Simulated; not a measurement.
# Scatterers in a linear Tc chain, part 2 of 6

Which defect blocks the current most, and in which spin?

DFT PBEsol, plane waves, PAW; relaxation of a chain's period (the session's first sound run).

So far. Step 2 (Relaxing the period): The cell's length comes to 2.146 Å with no moment. That is -22 % against the start, more than a small adjustment.

### 3. The wire at its relaxed period

This step: DFT PBEsol, plane waves, PAW; channels and complex bands of a perfect chain.

At the relaxed period the Bloch states of the perfect chain are found at each energy: those that move forward count the open channels, and those that decay describe how a disturbance dies away inside the wire itself. An energy step of 0.035 eV is under the 0.039 eV that the program asks for its thermal average at 300 K.

input.yaml reads:

```yaml
crystal:
  lattice:
    - [7.5, 0.0, 0.0]
    - [0.0, 7.5, 0.0]
    - [0.0, 0.0, 2.1458741383]
  atoms:
    - { symbol: Tc, position: [0.5, 0.5, 0.0] }
kpoints:
  mp_grid: { grid: [1, 1, 38] }
scf:
  occupations: { method: fermi_dirac, width: 0.05 }
hamiltonian:
  xc: pbesol
output:
  transmission:
    e_range: [-2, 2]
    de: 0.035
    kmesh: [1, 1]
    reduced_basis: true
    leads: [[0, 0]]
```

Launch:

```sh
$ dft run input.yaml --threads 4 --pin off --max-ram 8192MiB --backend cpu --events-out ev --progress --plain --runs-dir out
```

Numbers of over 12 decimals in the logs are rounded to 6 here.

The program printed:

```text
[...]
Crystal: 1 atoms, lattice volume = 120.705 Å³
Basis set: ecut = 500 eV, 3055 PW (Γ)
Bands: 12, of which v1, the nominal top of the filled ones, is band 8 counted from 1 (7 counted from 0)
Symmetry: 16 space group operations
[...]
k-points: 20 of 38
[...]
SCF iter   1: F=—  HF=-5333.918919 eV  |F-HF|=—  |Δ(HF+E_count)|=         —  Δρ=3.39e-2  dr2=3.08e0  ethr=3.10e-3  ⟨swp⟩=6.4  Hψ=1503  notcnv=0
[...]
SCF iter   7: F=-5332.939519 eV  HF=-5332.939519 eV  |F-HF|=2.08e-8  |Δ(HF+E_count)|=   3.55e-7  Δρ=5.49e-6  dr2=2.14e-8  ethr=6.67e-10  ⟨swp⟩=1.4  Hψ=769  notcnv=0
SCF 1 converged in 7 iterations: F = -5332.939519 eV  dr2 = 2.14e-8
[...]
transmission: 3 of 18 steps passed
transmission: 6 of 18 steps passed
[...]
transmission: 18 of 18 steps passed
SCF converged after 7 iterations
Free energy (F): -5332.939519 eV
[...]
Internal energy: -5332.923409 eV  (E = F + TS)
E sigma→0 (E₀):  -5332.931464 eV
Entropy (-TS):   -0.016110 eV (-16.110 meV/atom)
Fermi energy:    -1.583228 eV
[...]
--- Band table (eV; the first three rows and the last of 20) ---
  k-point 0: bands = [... 4 lower, -7.1425, -3.1406, -3.0305, -3.0185, 0.8990, 0.8990, 2.5953, 2.5953]
  k-point 1: bands = [... 4 lower, -7.0679, -3.1186, -3.0178, -3.0059, 0.8421, 0.8421, 2.5848, 2.5848]
  k-point 2: bands = [... 4 lower, -6.8466, -3.0522, -2.9799, -2.9682, 0.6645, 0.6645, 2.5728, 2.5728]
  k-point 19: bands = [... 4 lower, -5.9581, -5.9581, -0.7453, -0.7442, 1.2914, 5.1731, 9.1032, 9.1032]
--- Transmission ---
  basis      : 593 plane waves across, 3 finite elements along
  points     : 1, standing for a mesh of 1 x 1
  filling    : by the input's occupations and mesh, since the crystals that have channels conduct as metals do. If one of these is a semiconductor, that mesh has misplaced its level
  energies   : 115 from -2.000000 to 1.990000 eV about the Fermi level, 0.035000 eV apart; the leads are filled to 0.000000 eV, and channels, transmission and decay are at -0.005000 eV
  crystal 0  : Tc1, at the sites [0, 0], period 2.1459 Å: whole cells are its period
    offset         : up to 0.0000 Å between an atom of the period and one for which it stands
    filled         : 5.0 meV under the level at which it is neutral
    channels       : 6.000000e0 a spin
    conductance    : 8.2646e14 S/m² at 300 K; may be off by some 0.0 % by where its bands' edges are placed, 0.0 % from the distance to neutral
```

Wall time 11 s (4 threads of Arm Neoverse V1, shared host); peak memory 0.46 GiB.

Numbers from this step:

* energy at zero smearing: -5332.9315 eV
* channels at the energy nearest the Fermi level, one spin: 6
* conductance of the lead as this run defines it: 6.000 G₀
* band gap: 0 eV

The open channels of the lead, one spin by energy, zero at the Fermi level:

```
energy (eV)  open channels of the lead, one spin
    -2.0000                                    3
    -1.7550                                    3
    -1.5100                                    4
    -1.2650                                    6
    -0.9850                                    6
    -0.7400                                    6
    -0.4950                                    6
    -0.2500                                    6
    -0.0050                                    6
     0.2400                                    6
     0.4850                                    6
     0.7650                                    6
     1.0100                                    4
     1.2550                                    4
     1.5000                                    4
     1.7450                                    4
```

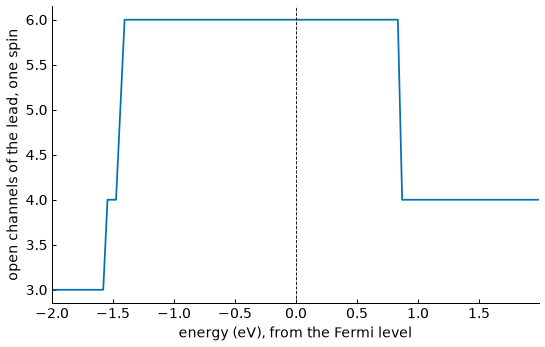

Open channels of the lead, one spin against energy.

The slowest values at each energy, most degenerate partners merged, listed up to 1.5 1/Å. Im kz of the slowest decaying states against energy, zero at the Fermi level:

```
energy (eV)  decay 1 (Å⁻¹)  decay 2 (Å⁻¹)  decay 3 (Å⁻¹)  decay 4 (Å⁻¹)
    -2.0000          0.348          0.497          0.504           1.23
    -1.7550          0.232          0.374          0.383           1.21
    -1.5100          0.171          0.187           1.18           1.28
    -1.2650           1.15           1.26           1.39              -
    -0.9850           1.12           1.23           1.36              -
    -0.7400           1.09           1.20           1.34              -
    -0.4950           1.06           1.17           1.31           1.48
    -0.2500           1.03           1.14           1.29           1.46
    -0.0050          0.995           1.12           1.26           1.44
     0.2400          0.961           1.09           1.23           1.41
     0.4850          0.926           1.06           1.21           1.39
     0.7650          0.884           1.02           1.17           1.36
     1.0100          0.223          0.223          0.846          0.987
     1.2550          0.338          0.338          0.805          0.953
     1.5000          0.416          0.416          0.762          0.918
     1.7450          0.476          0.476          0.717          0.882
```

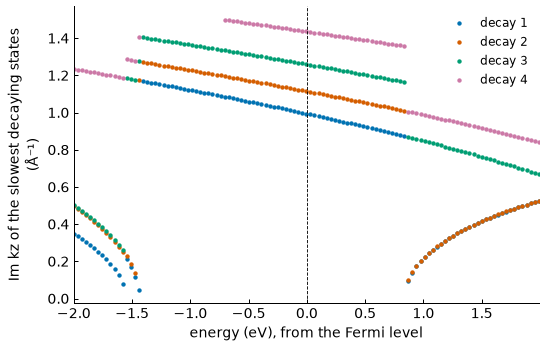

Im kz of the slowest decaying states against energy.

By hand: the program gives 8.2646 × 10^14 S/m² over the cell's cross-section of 56.25 Å² = 5.625 × 10^-19 m², so one cell conducts 4.649 × 10^-4 S. Divided by G0 = 2e²/h = 7.748 × 10^-5 S this is 6.00 G0, a resistance of 2.15 kΩ.

At the computed energy nearest the Fermi level there are 6 channels a spin, and the thermal average gives 6.00 G₀.

### 4. Relaxing the junction, 14 atoms, spin collinear, defect CO placed at the side, top site

This step: DFT PBEsol, plane waves, PAW; relaxation of a junction in a chain, ends held.

System of this step: linear Tc chain, CO placed at the side, top site. The cell holds 14 atoms: 12 Tc, 1 C and 1 O. Cell: a = 7.500 Å, b = 7.500 Å, c = 25.750 Å, α = 90.0°, β = 90.0°, γ = 90.0°. Regions: held atoms, 7 atoms (7 Tc); free atoms, 7 atoms (5 Tc, 1 C and 1 O). Vacuum lies along a and b. The structure's axis is c.

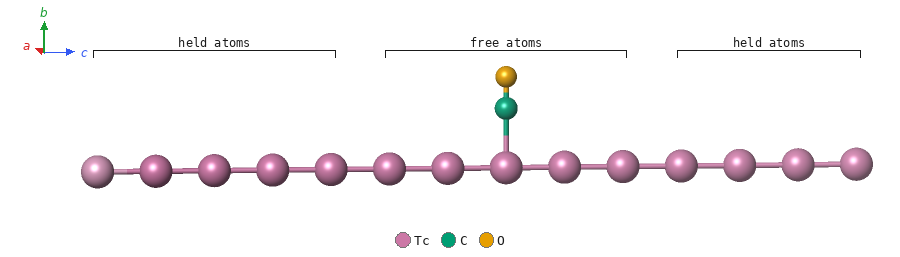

The cell of this step (technetium pink, carbon teal, oxygen orange). Some periodic images of atoms are drawn too.

7 atoms at the defect are free to relax, while 7 stay where the perfect chain has them, so that the ends still repeat as a lead.

input.yaml reads:

```yaml
crystal:
  lattice:
    - [7.5, 0.0, 0.0]
    - [0.0, 7.5, 0.0]
    - [0.0, 0.0, 25.7504896594]
  atoms:
    - { symbol: Tc, position: [0.5, 0.5, 0.0] }
    - { symbol: Tc, position: [0.5, 0.5, 0.083333333] }
    - { symbol: Tc, position: [0.5, 0.5, 0.166666667] }
    - { symbol: Tc, position: [0.5, 0.5, 0.25] }
    - { symbol: Tc, position: [0.5, 0.5, 0.333333333] }
    - { symbol: Tc, position: [0.5, 0.5, 0.416666667] }
    - { symbol: Tc, position: [0.5, 0.5, 0.5] }
    - { symbol: Tc, position: [0.5, 0.5, 0.583333333] }
    - { symbol: Tc, position: [0.5, 0.5, 0.666666667] }
    - { symbol: Tc, position: [0.5, 0.5, 0.75] }
    - { symbol: Tc, position: [0.5, 0.5, 0.833333333] }
    - { symbol: Tc, position: [0.5, 0.5, 0.916666667] }
    - { symbol: C, position: [0.5, 0.788413333, 0.5] }
    - { symbol: O, position: [0.5, 0.941746667, 0.5], spin: 0.3 }
magnetization:
  spin_polarized: true
kpoints:
  mp_grid: { grid: [1, 1, 3] }
scf:
  occupations: { method: fermi_dirac, width: 0.05 }
hamiltonian:
  xc: pbesol
relax:
  constraints: [{ sites: [0, 1, 2, 3, 9, 10, 11] }]
  f_tol: 0.03
  max_steps: 40
```

The program printed:

```text
[...]
Crystal: 14 atoms, lattice volume = 1448.465 Å³
Basis set: ecut = 500 eV, 36813 PW (Γ), exchange–correlation on 120×120×384 points (8 copies of the dense FFT grid, shifted against one another)
Bands: 115, of which v1, the nominal top of the filled ones, is band 95 counted from 1 (94 counted from 0)
Symmetry: 4 space group operations
[...]
k-points: 2 of 3
[...]
Starting moments: Σ|m| = 0.3 μB on 1 of 14 sites
[...]
SCF iter   1: F=—  HF=-64811.549059 eV  |F-HF|=—  |Δ(HF+E_count)|=         —  Δρ=1.89e-2 (↑1.85e-2 ↓1.89e-2)  dr2=4.30e1  dr2_m=4.87e-2  M=0.016 μB ∫|m|=0.102 μB  β_m=0.30  ethr=3.10e-3  ⟨swp⟩=5.5  Hψ=1768  notcnv=0
[...]
SCF iter  47: F=-64802.711459 eV  HF=-64802.711463 eV  |F-HF|=3.50e-6  |Δ(HF+E_count)|=   2.33e-5  Δρ=1.22e-5 (↑1.22e-5 ↓6.31e-6)  dr2=4.57e-6  dr2_m=7.28e-7  M=-1.739 μB ∫|m|=14.013 μB  ethr=3.43e-10  ⟨swp⟩=4.0  Hψ=1425  notcnv=0
at 19 of the mixer's solves, the last at iteration 39, it left a direction of its history that read negative out of its fit and stepped the other way along it
SCF 1 converged in 47 iterations: F = -64802.711459 eV  dr2 = 4.57e-6
[...]
relax step   1: F+E_penalty+E_count = -64802.71145913 eV  Δ(F+E_penalty+E_count) = +0.000e0 eV  max|allowed force component| = 3.225e0 eV/Å  Δτ_max = 0.0000 Å  (47 SCF iters, dr2 threshold 2.25e-5 eV, accepted)
[...]
Starting moments: Σ|m| = 0.3 μB on 1 of 14 sites; this step starts from the density that it was given
[...]
SCF iter   8: F=-64803.487026 eV  HF=-64803.487103 eV  |F-HF|=7.66e-5  |Δ(HF+E_count)|=   7.43e-5  Δρ=3.60e-5 (↑3.60e-5 ↓3.47e-5)  dr2=8.85e-5  dr2_m=2.58e-6  M=-2.191 μB ∫|m|=14.148 μB  ethr=5.26e-8  ⟨swp⟩=3.0  Hψ=1558  notcnv=0
SCF 2 converged in 8 iterations: F = -64803.487026 eV  dr2 = 8.85e-5
[...]
relax step   2: F+E_penalty+E_count = -64803.48702609 eV  Δ(F+E_penalty+E_count) = -7.756e-1 eV  max|allowed force component| = 1.782e0 eV/Å  Δτ_max = 0.1920 Å  (8 SCF iters, dr2 threshold 1.00e-4 eV, accepted)
SCF iter   1: F=—  HF=-64803.537269 eV  |F-HF|=—  |Δ(HF+E_count)|=         —  Δρ=1.92e-3 (↑1.92e-3 ↓1.84e-3)  dr2=1.72e-1  dr2_m=2.65e-2  M=-2.235 μB ∫|m|=13.995 μB  β_m=0.30  ethr=5.22e-4  ⟨swp⟩=4.0  Hψ=939  notcnv=0
[...]
SCF iter   8: F=-64803.535132 eV  HF=-64803.535147 eV  |F-HF|=1.50e-5  |Δ(HF+E_count)|=   2.08e-7  Δρ=1.41e-5 (↑1.41e-5 ↓1.31e-5)  dr2=1.81e-5  dr2_m=7.10e-7  M=-2.258 μB ∫|m|=13.910 μB  ethr=5.26e-8  ⟨swp⟩=2.0  Hψ=1319  notcnv=0
SCF 3 converged in 8 iterations: F = -64803.535132 eV  dr2 = 1.81e-5
relax step   3: F+E_penalty+E_count = -64803.53513164 eV  Δ(F+E_penalty+E_count) = -4.811e-2 eV  max|allowed force component| = 3.600e-1 eV/Å  Δτ_max = 0.0481 Å  (8 SCF iters, dr2 threshold 1.00e-4 eV, accepted)
[... from here on, the SCF cycles and remarks between the steps are left out ...]
relax step   4: F+E_penalty+E_count = -64803.55408130 eV  Δ(F+E_penalty+E_count) = -1.895e-2 eV  max|allowed force component| = 2.823e-1 eV/Å  Δτ_max = 0.0331 Å  (7 SCF iters, dr2 threshold 8.10e-6 eV, accepted)
relax step   5: F+E_penalty+E_count = -64803.59443631 eV  Δ(F+E_penalty+E_count) = -4.036e-2 eV  max|allowed force component| = 4.563e-1 eV/Å  Δτ_max = 0.0658 Å  (9 SCF iters, dr2 threshold 4.98e-6 eV, accepted)
relax step   6: F+E_penalty+E_count = -64803.82490102 eV  Δ(F+E_penalty+E_count) = -2.305e-1 eV  max|allowed force component| = 5.909e-1 eV/Å  Δτ_max = 0.1947 Å  (11 SCF iters, dr2 threshold 1.00e-4 eV, accepted)
relax step   7: F+E_penalty+E_count = -64804.09707676 eV  Δ(F+E_penalty+E_count) = -2.722e-1 eV  max|allowed force component| = 7.692e-1 eV/Å  Δτ_max = 0.1909 Å  (10 SCF iters, dr2 threshold 1.00e-4 eV, accepted)
relax step   8: F+E_penalty+E_count = -64804.33138116 eV  Δ(F+E_penalty+E_count) = -2.343e-1 eV  max|allowed force component| = 1.166e0 eV/Å  Δτ_max = 0.1950 Å  (14 SCF iters, dr2 threshold 1.00e-4 eV, accepted)
relax step   9: F+E_penalty+E_count = -64804.61924239 eV  Δ(F+E_penalty+E_count) = -2.879e-1 eV  max|allowed force component| = 2.022e0 eV/Å  Δτ_max = 0.1950 Å  (16 SCF iters, dr2 threshold 1.00e-4 eV, accepted)
relax step  10: F+E_penalty+E_count = -64805.05767021 eV  Δ(F+E_penalty+E_count) = -4.384e-1 eV  max|allowed force component| = 2.035e0 eV/Å  Δτ_max = 0.1945 Å  (14 SCF iters, dr2 threshold 1.00e-4 eV, accepted)
relax step  11: F+E_penalty+E_count = -64805.46306316 eV  Δ(F+E_penalty+E_count) = -4.054e-1 eV  max|allowed force component| = 1.390e0 eV/Å  Δτ_max = 0.1947 Å  (9 SCF iters, dr2 threshold 1.00e-4 eV, accepted)
relax step  12: F+E_penalty+E_count = -64805.75204712 eV  Δ(F+E_penalty+E_count) = -2.890e-1 eV  max|allowed force component| = 9.018e-1 eV/Å  Δτ_max = 0.1978 Å  (11 SCF iters, dr2 threshold 1.00e-4 eV, accepted)
relax step  13: F+E_penalty+E_count = -64805.85120256 eV  Δ(F+E_penalty+E_count) = -9.916e-2 eV  max|allowed force component| = 3.132e-1 eV/Å  Δτ_max = 0.2000 Å  (9 SCF iters, dr2 threshold 1.00e-4 eV, accepted)
relax step  14: F+E_penalty+E_count = -64805.85152876 eV  Δ(F+E_penalty+E_count) = -3.262e-4 eV  max|allowed force component| = 2.691e-1 eV/Å  Δτ_max = 0.0961 Å  (12 SCF iters, dr2 threshold 1.18e-5 eV, accepted)
relax step  15: F+E_penalty+E_count = -64805.87169069 eV  Δ(F+E_penalty+E_count) = -2.016e-2 eV  max|allowed force component| = 1.651e-1 eV/Å  Δτ_max = 0.0840 Å  (13 SCF iters, dr2 threshold 8.74e-6 eV, accepted)
relax step  16: F+E_penalty+E_count = -64805.87211520 eV  Δ(F+E_penalty+E_count) = -4.245e-4 eV  max|allowed force component| = 5.639e-2 eV/Å  Δτ_max = 0.0181 Å  (6 SCF iters, dr2 threshold 1.03e-5 eV, accepted)
SCF iter   1: F=—  HF=-64805.871153 eV  |F-HF|=—  |Δ(HF+E_count)|=         —  Δρ=2.91e-4 (↑2.91e-4 ↓2.69e-4)  dr2=7.93e-3  dr2_m=4.44e-5  M=-2.618 μB ∫|m|=10.615 μB  β_m=0.65  ethr=3.52e-5  ⟨swp⟩=2.2  Hψ=843  notcnv=0  defer=4
[...]
SCF iter  11: F=-64805.872186 eV  HF=-64805.872186 eV  |F-HF|=2.51e-8  |Δ(HF+E_count)|=   1.73e-8  Δρ=1.06e-6 (↑8.35e-7 ↓1.06e-6)  dr2=3.49e-8  dr2_m=7.90e-9  M=-2.608 μB ∫|m|=10.640 μB  ethr=5.26e-11  ⟨swp⟩=2.2  Hψ=1560  notcnv=0
SCF 17 converged in 11 iterations: F = -64805.872186 eV  dr2 = 3.49e-8
relax step  17: F+E_penalty+E_count = -64805.87218637 eV  Δ(F+E_penalty+E_count) = -7.117e-5 eV  max|allowed force component| = 1.605e-2 eV/Å  Δτ_max = 0.0073 Å  (11 SCF iters, accepted)
NSCF: frozen V_eff on 2 k-points
the band table was solved once a step of the walk had ended and its energy, with any forces and stress, was formed, with the checks that follow a solve (1980 applications of the Hamiltonian). They found nothing against the state; the energy, forces and stress were not computed again (output.eigenvalues in the input reference)
an SCF from ferrimagnetic starting moments (-2.00, 2.00, 0.00, -1.50, -2.00, 0.00, 0.00, 0.00, 2.00, -1.50, 0.00, 2.00, 0.00, 0.30 Bohr magnetons, atom by atom) was not made, so that it is not known whether that order lies lower: the deck asks for what bars it, or types moments that do (magnetization.spin_polarized, in the input reference, names some of the keys), or the run goes by scf.lower_state_search: light, the default, which as a rule tries one only behind a close that has lost an order of both signs, or on which an open d or half-filled 4f shell of a PAW file has lost a moment that was set nearer to Hund's than to what is left; [rest of the remark cut]
SCF converged after 11 iterations
Magnetization: -2.6081 μB (93.6960 up, 96.3040 down)
Absolute magnetization: 10.6543 μB (∫|ρ↑−ρ↓|, with the PAW one-centre terms)
[...]
Per-site moments (μB) at R_I (Å): [(-0.979379, 0.885173), (0.557503, 0.885173), (0.246773, 0.885173), (-1.314530, 0.885173), (0.341427, 0.825360), (0.029173, 0.825360), (-0.190910, 0.744636), (0.029173, 0.825360), (0.341427, 0.825360), (-1.314530, 0.885173), (0.246773, 0.885173), (0.557503, 0.885173), (0.00452293, 0.493593), (-0.00319753, 0.493593)]
Free energy (F): -64805.872186 eV
[...]
Internal energy: -64805.735176 eV  (E = F + TS)
E sigma→0 (E₀):  -64805.803681 eV
Entropy (-TS):   -0.137010 eV (-9.786 meV/atom)
Fermi energy:    -1.176810 eV
[...]
--- Forces (eV/Å), atoms counted from 1 ---
  atom   1  Tc     0.00000000    -0.02068585     0.00000000
  atom   2  Tc     0.00000000     0.02762292    -0.07412096
  atom   3  Tc     0.00000000    -0.09486344     2.18815724
  atom   4  Tc     0.00000000     0.07826507    -0.42717576
  atom   5  Tc     0.00000000     0.00021265    -0.00094604
  atom   6  Tc     0.00000000    -0.00150710     0.00138582
  atom   7  Tc     0.00000000     0.01114363     0.00000000
  atom   8  Tc     0.00000000    -0.00150710    -0.00138582
  atom   9  Tc     0.00000000     0.00021265     0.00094604
  atom  10  Tc     0.00000000     0.07826507     0.42717576
  atom  11  Tc     0.00000000    -0.09486344    -2.18815724
  atom  12  Tc     0.00000000     0.02762292     0.07412096
  atom  13  C      0.00000000    -0.01605482     0.00000000
  atom  14  O      0.00000000     0.00615725     0.00000000
  max |Σ_I F_I| component: 2.04e-5 eV/Å
--- Band table (eV) ---
  k-point 0 ↑: bands = [... 91 lower, -1.3397, -1.2836, -1.1197, -0.9800, -0.9256, -0.9112, -0.6330, -0.6310, ... 16 higher]
  k-point 1 ↑: bands = [... 91 lower, -1.3391, -1.3069, -1.2999, -1.1022, -0.9628, -0.8031, -0.5945, -0.5834, ... 16 higher]
  k-point 0 ↓: bands = [... 91 lower, -1.5187, -1.4147, -1.2893, -1.2880, -1.1797, -1.0446, -0.9749, -0.9595, ... 16 higher]
  k-point 1 ↓: bands = [... 91 lower, -1.5216, -1.3973, -1.3704, -1.3243, -1.2877, -1.2858, -1.0120, -0.7743, ... 16 higher]
--- Relaxed structure (17 steps of the walk, 17 accepted, 0 SCFs on fresh bases) ---
  F+E_penalty+E_count = -64805.87218637 eV   max|allowed force component| = 1.605e-2 eV/Å
  atoms:
    - { symbol: Tc, position: [0.5, 0.5, 0.0] }
    - { symbol: Tc, position: [0.5, 0.5, 0.083333333] }
    - { symbol: Tc, position: [0.5, 0.5, 0.166666667] }
    - { symbol: Tc, position: [0.5, 0.5, 0.25] }
    - { symbol: Tc, position: [0.5, 0.401387, 0.350554] }
    - { symbol: Tc, position: [0.5, 0.580519, 0.408135] }
    - { symbol: Tc, position: [0.5, 0.473105, 0.5] }
    - { symbol: Tc, position: [0.5, 0.580519, 0.591865] }
    - { symbol: Tc, position: [0.5, 0.401387, 0.649446] }
    - { symbol: Tc, position: [0.5, 0.5, 0.75] }
    - { symbol: Tc, position: [0.5, 0.5, 0.833333333] }
    - { symbol: Tc, position: [0.5, 0.5, 0.916666667] }
    - { symbol: C, position: [0.5, 0.713796, 0.5] }
    - { symbol: O, position: [0.5, 0.873341, 0.5] }
```

Elapsed: 17 min, on 4 threads; peak memory 4 GiB.

(Part 2 of 6 ends here.)

[Logs are printed without paths, hosts, clocks, repeated set-up lines and the standing remarks that a program may print on its own settings, such as how far it seeks lower states.]

[Hosts, paths, dates, database ids (printed as entryN), source tags and the programs' standing remarks are cut or masked in the printed files.]
